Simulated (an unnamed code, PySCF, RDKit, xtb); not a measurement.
**Which structure has the formula C4H2Na−?**

Task: start from the formula C4H2Na− (charge -1), draw up candidate structures, narrow them down in stages, and characterise the one that lies lowest at 298.15 K.

Plan: many cheap relaxations first (GFN2-xTB), then density-functional screening, relaxation at PBE0-D3(BJ)/def2-SVPD, vibrations and a final energy. The numbers are computed, not measured.

7 further runs of the same task are left out: 7 set aside as unsound or not needed.

## Step 1: Drawing up candidates

A program enumerates the bonding patterns with one Lewis structure each (two rings at most, one unusual centre or charged pair), with their diastereomers. O–O, O–halogen and N–halogen bonds and N–N–N chains are not drawn. That gives 42 candidates.

c009 [C-]#C/C=[CH]\[Na]; c012 [C-]1=[C]2[Na-][CH+][C@H]12; c017 C#C[C]1=[CH][Na-]1; c024 [C-]#C/C=[CH]/[Na]; c029 C#C/C=[C-]/[Na]; c062 [Na]/[CH]=C1[C-]=C\1; c126 [Na][C-]=C1C=C1; c129 [CH-]=[C]1C=[C+][Na-]1; c163 C1=[C]2C=[C]1[Na-]2; c179 [Na][C@H]1C2=[C-][C@@H]21; c198 C#[C][Na-][C]#C; c218 [Na]/[CH]=C1[C-]=C/1; c226 [C-]1=C[C+]2[Na-][C@H]12; c239 [C-]1=C2[CH+][Na-][C@H]12; c296 [C-]#C[C+]1[CH2][Na-]1; c303 [Na][C@]12C=C1[CH-]2; c307 C#CC#[C][NaH-]; c312 [C+]1=C2C[C-]2[Na-]1; c315 C=[C-][C]1=[C+][Na-]1; c316 [C+]1=CC=[C-][Na-]1; c325 [Na][C]1=C[C-]=C1; c369 [CH-]=C[C]1=[C+][Na-]1; c435 [Na][C]1=C2[CH-][C@H]12; c453 [C-]#C[C](=C)[Na]; c478 [NaH-][C]1=C2C=C12; c490 [Na][C]1=C2C[C-]12; c562 [C-]1=[C]2[Na-][C+]2C1; c590 C=C=C=[C-][Na]; c596 [C-]1=C[C@]12[CH+][Na-]2; c618 [Na][C@]12[C-]=C1C2; c740 [C+]1=C[C-]=[CH][Na-]1; c759 [CH]1=C2C=[C]2[Na-]1; c772 [C-]#[C][Na-][C+]=C; c821 [CH-]=C1C=[C]1[Na]; c828 [CH-]=C=C=[CH][Na]; c833 [CH-]=CC#[C][Na]; c851 [CH-]=C1[C+]2[Na-][C@H]12; c858 C#C/C=[C-]\[Na]; c869 [C-]#C[C@@H]1[CH+][Na-]1; c889 [Na][C@@H]1C2=[C-][C@@H]21; and 2 more.

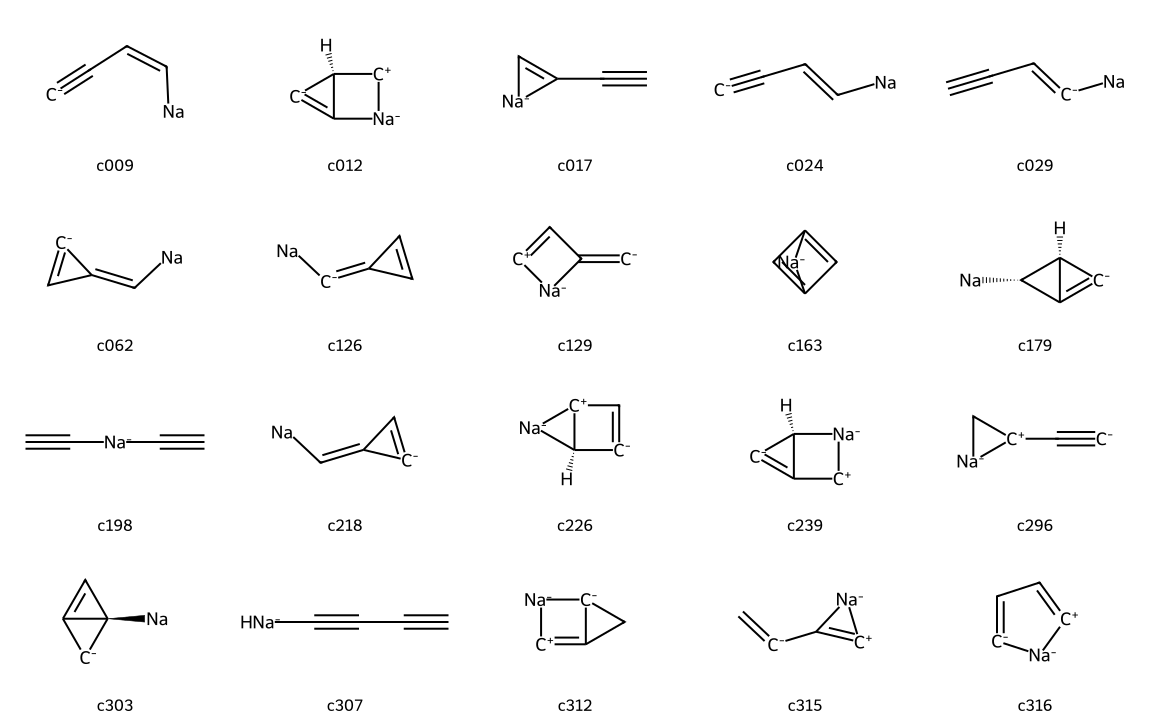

Structural formulas of the candidates (the first 20).

Candidates are built by distance geometry, with a force field where one applies, in up to four conformers (letters a to d). 6 starts with atoms placed at random are added, to find patterns that the rules miss.

## Step 2: Search with GFN2-xTB

All 50 starts are relaxed the same way. One of them, c315a (enumerated, embedded by distance geometry and UFF), in full:

start.xyz

```xyz
7
c315a
C      0.748048    -0.306531     1.301568
C      0.111893    -0.300979     0.133418
C     -0.881356     0.734575    -0.218536
C     -1.733586     1.212508    -1.022406
Na    -2.103742     2.694942     0.292135
H      1.486925    -1.037403     1.511987
H      0.539256     0.509800     2.013539
```

The run is started by

```console
$ xtb start.xyz --gfn 2 --opt --chrg -1
```

The log of the run, shortened:

```text
* xtb version 6.7.1
[...]
          :  # basis functions                  22          :
[...]
          :  # electrons                        20          :
[...]
          :  Hamiltonian                  GFN2-xTB          :
[...]
          :  net charge                         -1          :
          :  unpaired electrons                  0          :
[...]
   *** convergence criteria satisfied after 23 iterations ***
[...]
   *** GEOMETRY OPTIMIZATION CONVERGED AFTER 17 ITERATIONS ***
[...]
   *** convergence criteria satisfied after 3 iterations ***
[...]
         ::                     SUMMARY                     ::
         :::::::::::::::::::::::::::::::::::::::::::::::::::::
         :: total energy              -9.758367975237 Eh    ::
         :: gradient norm              0.000631420730 Eh/a0 ::
         :: HOMO-LUMO gap              1.059232088846 eV    ::
         ::.................................................::
         :: SCC energy                -9.959629473803 Eh    ::
         :: -> isotropic ES            0.158127028141 Eh    ::
         :: -> anisotropic ES          0.010759343372 Eh    ::
         :: -> anisotropic XC          0.010249489552 Eh    ::
         :: -> dispersion             -0.004624469634 Eh    ::
         :: repulsion energy           0.201261498566 Eh    ::
         :: add. restraining           0.000000000000 Eh    ::
         :: total charge              -1.000000000000 e     ::
         :::::::::::::::::::::::::::::::::::::::::::::::::::::
[...]
        10        2.0000           -0.0558496              -1.5197 (HOMO)
        11                         -0.0169236              -0.4605 (LUMO)
[...]
          | TOTAL ENERGY               -9.758367975237 Eh   |
          | GRADIENT NORM               0.000631420730 Eh/α |
          | HOMO-LUMO GAP               1.059232088846 eV   |
           -------------------------------------------------
[...]
```

## Step 3: The minima found

50 of the 50 relaxations converged; 22 ended on a minimum already found. 28 distinct structures remain, the lowest 22 here:

```csv
label,start,SMILES after,spin,energy (kcal/mol),note
c819,random and drawn,[CH][C][C][C][NaH] ‡,singlet,0.0,
c126a,drawn and random,[C]1[NaH]2[C]3[CH][C]132 ‡,singlet,34.1,bonds changed
c133,random and drawn,[CH][C][Na][C][CH] ‡,singlet,36.0,
c369a,drawn,[C]1[C]2[CH][CH][Na]12 ‡,singlet,42.3,bonds changed
c478a,drawn,[C]12[CH]3[C]4[NaH]1[C]243 ‡,singlet,45.4,bonds changed
c800,random,[CH]1[C]2[C]3[CH][Na]123 ‡,singlet,47.3,
c315a,drawn,[CH2][C][C]1[C][Na]1 ‡,singlet,49.5,
c164,random and drawn,[CH2][C][C]1[C][Na]1 ‡,singlet,52.3,
c453a,drawn,[CH2][C]1[C]2[C][Na]12 ‡,singlet,55.6,bonds changed
c828a,drawn,[CH-]=C=C=[CH][Na],singlet,60.3,
c833a,drawn,[CH-]=CC#[C][Na],singlet,61.6,
c740a,drawn,[CH]1[C]2[Na]3[CH][C]123 ‡,singlet,63.5,bonds changed
c952a,drawn,[CH][C][C][CH].[Na] ‡,singlet,66.9,loosely bound
c024a,drawn,[C-]#C/C=[CH]/[Na],singlet,67.4,
c239a,drawn,[C]1[CH][C]12[CH][Na]2 ‡,singlet,76.2,bonds changed
c490a,drawn,[CH2]1[C]2[C]3[C]1[Na]23 ‡,singlet,78.8,bonds changed
c129a,drawn,[CH][C][CH][C][Na] ‡,singlet,79.5,bonds changed
c029a,drawn,C#C/C=[C-]/[Na],singlet,81.1,
c316a,drawn,[CH]1[CH][C]2[Na][C]12 ‡,singlet,81.8,bonds changed
c889a,drawn,[Na]1[C]2[CH]3[C]1[CH]23 ‡,singlet,82.1,bonds changed
c821a,drawn,[CH-]=C1C=[C]1[Na],singlet,83.5,
c226a,drawn,[CH]1[C]2[CH]3[C]1[Na]23 ‡,singlet,84.5,bonds changed
```

‡ marks the bonded skeleton alone, with all bonds drawn single: no Lewis structure was assigned that passes a check against the bond lengths.

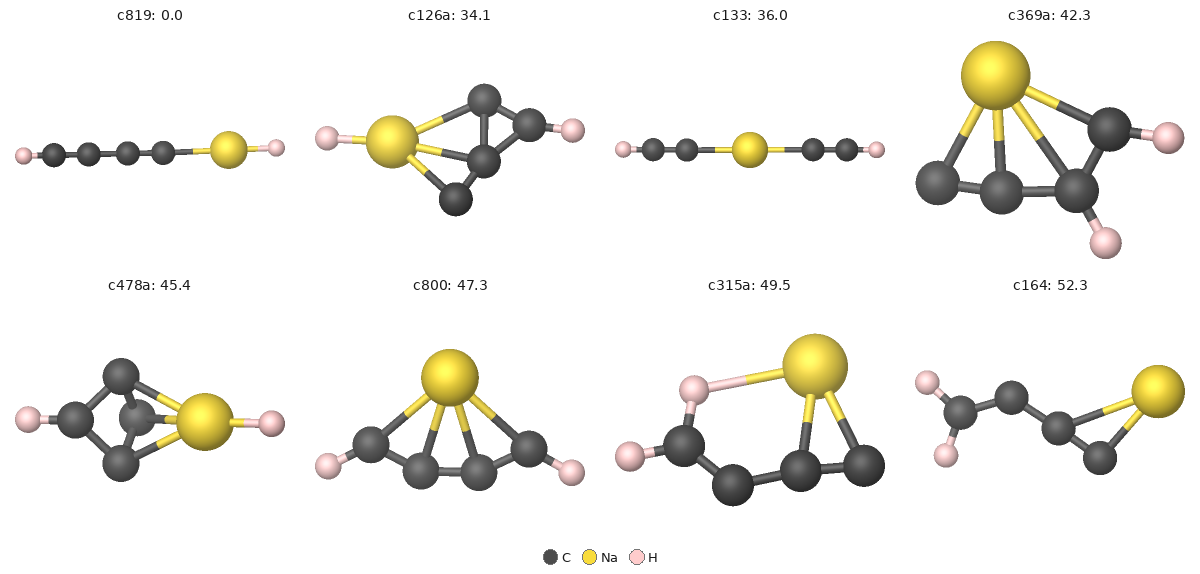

The 8 lowest minima that did not fall apart, with their GFN2-xTB energies in kcal/mol.

## Step 4: Second filter: single points

A choice of the minima (the low ones first, few conformers of a pattern, up to a cap) and the lowest that fell apart get a single point at r2SCAN-D4/def2-SVPD on the tight-binding geometry, and one at HF/STO-3G for comparison. The lowest singlets are also tried as triplets at the same geometry (label ending in t). The first, c819:

input.yaml

```yaml
crystal:
  periodic: [false, false, false]
  atoms:
    - {symbol: C, position_ang: [-0.879209, -0.127086, -0.264694]}
    - {symbol: C, position_ang: [1.661794, -0.565297, -0.522367]}
    - {symbol: C, position_ang: [2.850149, -0.764792, -0.641525]}
    - {symbol: C, position_ang: [0.325842, -0.338984, -0.382189]}
    - {symbol: Na, position_ang: [-3.124474, 0.217460, 0.000514]}
    - {symbol: H, position_ang: [3.881702, -0.938895, -0.752321]}
    - {symbol: H, position_ang: [-4.746925, 0.468185, 0.191652]}
basis:
  gaussian: {orbitals: def2-SVPD}
hamiltonian: {xc: {name: r2SCAN}, dispersion: d4}
total_charge: -1
scf: {lower_state_search: off}
```

The run is started by

```console
$ dft run input.yaml --threads 2 --pin off --max-ram 4350MiB --events-out events.jsonl --progress --plain --runs-dir runs
```

The log of the run, shortened:

```text
Warning: RAYON_NUM_THREADS=2 ignored (pool sized by the plan → 2); use --threads N
Functional definition: r2SCAN
  name "r2SCAN"
[...]
999 factors; their error is unknown
[...]
mean field -8584.99627069 eV, -315.4927938283 hartree, gradient 1.9e-6 eV, S^2 0.000000; 0 other end points of the search recorded, 0 dependent functions left out
reference -8584.99629926 eV, -315.4927948782 hartree; 19, 19 occupied and 95, 95 virtual orbitals, 999 factors
Total energy: -8585.03251361 eV, -315.4941257310 hartree
Checks for a lower state left out: stability, starts, cluster_reference, orbital_swaps, neighbouring_geometries, increment
```

It took 1.9 s on 2 threads of Arm Neoverse V1, shared host.

Relative energies in kcal/mol, each column from its lowest structure that stays in one piece:

```csv
label,SMILES,spin,GFN2-xTB,HF/STO-3G,r2SCAN-D4/def2-SVPD
c133,[CH][C][Na][C][CH] ‡,singlet,36.0,0.0,0.0
c369a,[C]1[C]2[CH][CH][Na]12 ‡,singlet,42.3,34.3,2.5
c819,[CH][C][C][C][NaH] ‡,singlet,0.0,47.6,12.7
c369at,[C]1[C]2[CH][CH][Na]12 ‡,triplet,–,–,52.0
c126a,[C]1[NaH]2[C]3[CH][C]132 ‡,singlet,34.1,107.4,67.9
c819t,[CH][C][C][C][NaH] ‡,triplet,–,–,95.2
c133t,[CH][C][Na][C][CH] ‡,triplet,–,–,112.7
```

‡ marks the bonded skeleton alone, with all bonds drawn single: no Lewis structure was assigned that passes a check against the bond lengths.

## Step 5: Patterns that tight binding lost

Some ordinary bonding patterns rearranged or fell apart under GFN2-xTB. Their starts are relaxed at r2SCAN-D4/def2-SVPD instead (label ending in r). The first, c126ar:

input.yaml

```yaml
crystal:
  periodic: [false, false, false]
  atoms:
    - {symbol: C, position_ang: [-0.961611, -1.017758, 0.545243]}
    - {symbol: C, position_ang: [-0.224183, 0.072656, 0.515987]}
    - {symbol: C, position_ang: [1.021324, 0.761592, 0.260466]}
    - {symbol: C, position_ang: [-0.143751, 1.491501, 0.658492]}
    - {symbol: Na, position_ang: [-3.082552, -0.932120, 1.135278]}
    - {symbol: H, position_ang: [2.004336, 0.720740, 0.006438]}
    - {symbol: H, position_ang: [-0.587440, 2.443181, 0.867458]}
basis:
  gaussian:
    orbitals: def2-SVPD
total_charge: -1
hamiltonian:
  xc: r2scan
  dispersion: d4
relax:
  f_tol: 0.01
scf:
  lower_state_search: "off"
magnetization:
  spin_polarized: false
  initial_magnetization: 0
```

The run is started by

```console
$ dft run input.yaml --threads 2 --pin off --max-ram 4350MiB --events-out events.jsonl --progress --plain --runs-dir runs
```

The log of the run, shortened:

```text
Warning: RAYON_NUM_THREADS=2 ignored (pool sized by the plan → 2); use --threads N
[...]
[... 2 set-up lines as earlier in the session ...]
[...]
999 factors; their error is unknown
[...]
mean field -8582.18010127 eV, -315.3893015111 hartree, gradient 1.8e-6 eV, S^2 0.000000; 0 other end points of the search recorded, 0 dependent functions left out
[...]
reference -8582.18012123 eV, -315.3893022446 hartree; 19, 19 occupied and 95, 95 virtual orbitals, 999 factors
[...]
Atom 3 at     0.066007     1.550295     0.853778 Å, force     0.004092    -0.001150    -0.000162 eV/Å
Atom 4 at    -3.321487    -1.248266     0.929944 Å, force     0.000248    -0.000112    -0.000017 eV/Å
Atom 5 at     1.865221     0.785143    -0.331576 Å, force     0.002237    -0.000505    -0.001179 eV/Å
Atom 6 at    -0.383115     2.540498     0.673815 Å, force    -0.000066     0.000406    -0.000233 eV/Å
Dipole moment:     1.290403     0.673908    -0.312624 e Å
Checks for a lower state left out: stability, starts, cluster_reference, orbital_swaps, neighbouring_geometries, increment
```

It took 44 s on 2 threads of Arm Neoverse V1, shared host.

Energies at r2SCAN-D4/def2-SVPD after that relaxation, from the lowest structure of the screen (which was not relaxed at this level):

```csv
label,SMILES,spin,energy (kcal/mol)
c126ar,[Na][C-]=C1C=C1,singlet,61.0
c163ar,[Na][C@]12C=C1[CH-]2,singlet,53.7
c179ar,[C]1[CH]2[CH]3[Na][C]123 ‡,singlet,59.5
```

‡ marks the bonded skeleton alone, with all bonds drawn single: no Lewis structure was assigned that passes a check against the bond lengths.

## Step 6: Third filter: density-functional geometries

3 candidates are relaxed at PBE0-D3(BJ)/def2-SVPD (chosen among the lowest in one piece). The first, c133:

input.yaml

```yaml
crystal:
  periodic: [false, false, false]
  atoms:
    - symbol: C
      position_ang: [-0.571834, 2.535466, 1.327323]
    - symbol: C
      position_ang: [1.946017, -2.862134, -2.279692]
    - symbol: C
      position_ang: [1.511623, -1.922583, -1.649370]
    - symbol: C
      position_ang: [-0.145332, 1.592475, 0.697040]
    - symbol: Na
      position_ang: [0.679983, -0.169705, -0.470915]
    - symbol: H
      position_ang: [-0.951665, 3.371135, 1.884646]
    - symbol: H
      position_ang: [2.332878, -3.694143, -2.837883]
basis:
  gaussian: {orbitals: def2-SVPD}
total_charge: -1
scf: {lower_state_search: "off"}
hamiltonian: {xc: {name: PBE0}, dispersion: d3bj}
relax: {f_tol: 0.003}
```

The run is started by

```console
$ dft run input.yaml --threads 2 --pin off --max-ram 4350MiB --events-out events.jsonl --progress --plain --runs-dir runs
```

The log of the run, shortened:

```text
Warning: RAYON_NUM_THREADS=2 ignored (pool sized by the plan → 2); use --threads N
[...]
Functional definition: PBE0
  name "PBE0"
[...]
999 factors; their error is unknown
[...]
mean field -8580.98843395 eV, -315.3455085450 hartree, gradient 4.3e-6 eV, S^2 0.000000; 0 other end points of the search recorded, 0 dependent functions left out
[...]
reference -8580.98848819 eV, -315.3455105380 hartree; 19, 19 occupied and 95, 95 virtual orbitals, 999 factors
[...]
Atom 3 at    -0.171224     1.658384     0.741484 Å, force     0.001723    -0.001301    -0.000257 eV/Å
Atom 4 at     0.685528    -0.164170    -0.475912 Å, force    -0.000219    -0.000064     0.000032 eV/Å
Atom 5 at    -0.996631     3.453736     1.942679 Å, force     0.000746    -0.001462    -0.000102 eV/Å
Atom 6 at     2.370769    -3.782021    -2.892441 Å, force    -0.001105     0.000812     0.000622 eV/Å
Dipole moment:     0.001178     0.000116     0.000630 e Å
Checks for a lower state left out: stability, starts, cluster_reference, orbital_swaps, neighbouring_geometries, increment
```

Run time: 7.5 s. Hardware: 2 threads of Arm Neoverse V1, shared host.

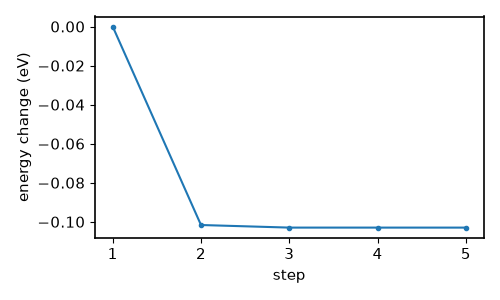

Energy along the run, all evaluated steps.

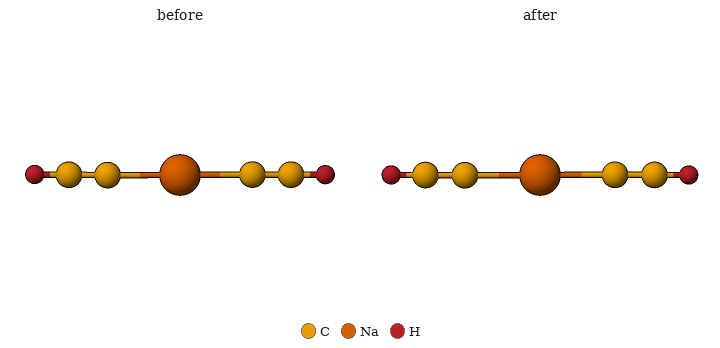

Before and after, at one scale.

After the run. Bond lengths: C2–C3 1.238 Å, C1–C4 1.238 Å, C3–Na5 2.353 Å, C4–Na5 2.353 Å, C1–H6 1.075 Å, C2–H7 1.075 Å. Angles: C2–C3–Na5 179.7°, C1–C4–Na5 179.5°, C3–Na5–C4 180.0°, C3–C2–H7 179.9°, C4–C1–H6 179.9°.

## Step 7: After refinement

```csv
label,spin,r2SCAN-D4/def2-SVPD (kcal/mol),"PBE0-D3(BJ)/def2-SVPD, relaxed (kcal/mol)",time
c133,singlet,0.0,0.0,7.5 s
c369a,singlet,2.5,2.4,14 s
c819,singlet,12.7,6.4,13 s
```

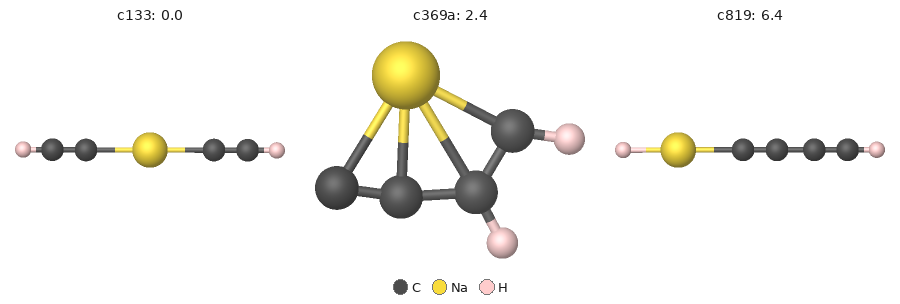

The relaxed structures, with energies at PBE0-D3(BJ)/def2-SVPD in kcal/mol.

## Step 8: Are they minima? Harmonic frequencies

The lowest few in one piece go on as finalists. Harmonic vibrations at PBE0-D3(BJ)/def2-SVPD test each finalist and give the zero-point energy and the thermal terms. The first, c133:

input.yaml

```yaml
crystal:
  periodic: [false, false, false]
  atoms:
    - symbol: C
      position_ang: [0.000000, 0.000000, -3.591003]
    - symbol: C
      position_ang: [0.000000, 0.000000, 3.591003]
    - symbol: C
      position_ang: [0.000000, 0.000000, 2.353235]
    - symbol: C
      position_ang: [0.000000, 0.000000, -2.353235]
    - symbol: Na
      position_ang: [0.000000, 0.000000, 0.000000]
    - symbol: H
      position_ang: [0.000000, 0.000000, -4.665670]
    - symbol: H
      position_ang: [0.000000, 0.000000, 4.665670]
basis:
  gaussian:
    orbitals: def2-SVPD
total_charge: -1
hamiltonian:
  xc: pbe0
  dispersion: d3bj
scf:
  lower_state_search: "off"
phonons: {}
```

The run is started by

```console
$ dft run input.yaml --threads 2 --pin off --max-ram 4350MiB --events-out events.jsonl --progress --plain --runs-dir runs
```

The log of the run, shortened:

```text
Warning: RAYON_NUM_THREADS=2 ignored (pool sized by the plan → 2); use --threads N
[... 2 set-up lines as earlier in the session ...]
[...]
999 factors; their error is unknown
[...]
mean field -8581.09348330 eV, -315.3493690372 hartree, gradient 1.7e-6 eV, S^2 0.000000; 0 other end points of the search recorded, 0 dependent functions left out
[...]
reference -8581.09353736 eV, -315.3493710237 hartree; 19, 19 occupied and 95, 95 virtual orbitals, 999 factors
[...]
Atom 5 at     0.000000     0.000000    -4.665670 Å, force     0.000000     0.000000     0.001181 eV/Å
Atom 6 at     0.000000     0.000000     4.665670 Å, force     0.000000    -0.000000    -0.001181 eV/Å
Dipole moment:    -0.000000    -0.000000     0.000000 e Å
Vibrations: 32.77 32.77 64.83 64.83 82.68 82.68 220.77 364.53 580.02 580.02 582.98 582.98 2000.08 2000.78 3429.17 3429.37 cm⁻¹, zero-point energy 0.876028 eV
Checks for a lower state left out: stability, starts, cluster_reference, orbital_swaps, neighbouring_geometries, increment
```

Run time: 35 s. Hardware: 2 threads of Arm Neoverse V1, shared host.

## Step 9: Thermal terms of the finalists

At 298.15 K and 1 atm, ideal gas, rigid rotor and harmonic oscillator:

```csv
label,SMILES,spin,point group,lowest mode (cm⁻¹),zero-point (kcal/mol),G − E (kcal/mol)
c133,[CH][C][Na][C][CH] ‡,singlet,D∞h,33,20.2,-0.3
c369a,[C]1[C]2[CH][CH][Na]12 ‡,singlet,Cs,184,23.7,5.9
c819,[CH][C][C][C][NaH] ‡,singlet,C∞v,64,19.0,1.0
```

‡ marks the bonded skeleton alone, with all bonds drawn single: no Lewis structure was assigned that passes a check against the bond lengths.

## Step 10: Energies at the top level

Single points at CCSD(T)/def2-SVPD + MP2/def2-TZVPPD - MP2/def2-SVPD on the refined geometries decide the order.

c133, CCSD(T)/def2-SVPD:

input.yaml

```yaml
crystal:
  periodic: [false, false, false]
  atoms:
    - {symbol: C, position_ang: [0.000000, 0.000000, -3.591003]}
    - {symbol: C, position_ang: [0.000000, 0.000000, 3.591003]}
    - {symbol: C, position_ang: [0.000000, 0.000000, 2.353235]}
    - {symbol: C, position_ang: [0.000000, 0.000000, -2.353235]}
    - {symbol: Na, position_ang: [0.000000, 0.000000, 0.000000]}
    - {symbol: H, position_ang: [0.000000, 0.000000, -4.665670]}
    - {symbol: H, position_ang: [0.000000, 0.000000, 4.665670]}
basis:
  gaussian:
    orbitals: def2-SVPD
total_charge: -1
correlation:
  method: ccsd_t
  frozen_orbitals: {Na: 1, C: 1, H: 0}
```

The run is started by

```console
$ dft run input.yaml --threads 2 --pin off --max-ram 4350MiB --events-out events.jsonl --progress --plain --runs-dir runs
```

The log of the run, shortened:

```text
Warning: RAYON_NUM_THREADS=2 ignored (pool sized by the plan → 2); use --threads N
Functional definition: HF
  name "HF"
[...]
1133 factors; integrals over basis functions are off by at most 8.8e-4 eV
[...]
mean field -8550.04548681 eV, -314.2083762113 hartree, gradient 1.3e-6 eV, S^2 0.000000; 0 other end points of the search recorded, 0 dependent functions left out
5 core orbitals not correlated: weight in the atoms' cores, before any rotation towards them, 1.000 or more for the frozen orbitals, at most 0.000 for the correlated occupied ones
reference -8550.04548681 eV, -314.2083762113 hartree; 14, 14 occupied and 95, 95 virtual orbitals, 1133 factors
second order -14.90126634 eV of doubles, -0.00000000 eV of singles
cycle   1  -14.90997107 eV  change   -8.7e-3 eV  update   1.1e-1
[...]
cycle  10  -15.55260421 eV  change    2.8e-5 eV  update   1.3e-5
perturbative correction -0.79666439 eV, -0.0292768764 hartree
Total energy: -8566.39475541 eV, -314.8092007505 hartree
```

Wall time 3.9 s (2 threads of Arm Neoverse V1, shared host).

(Continued in part 2 of 2.)
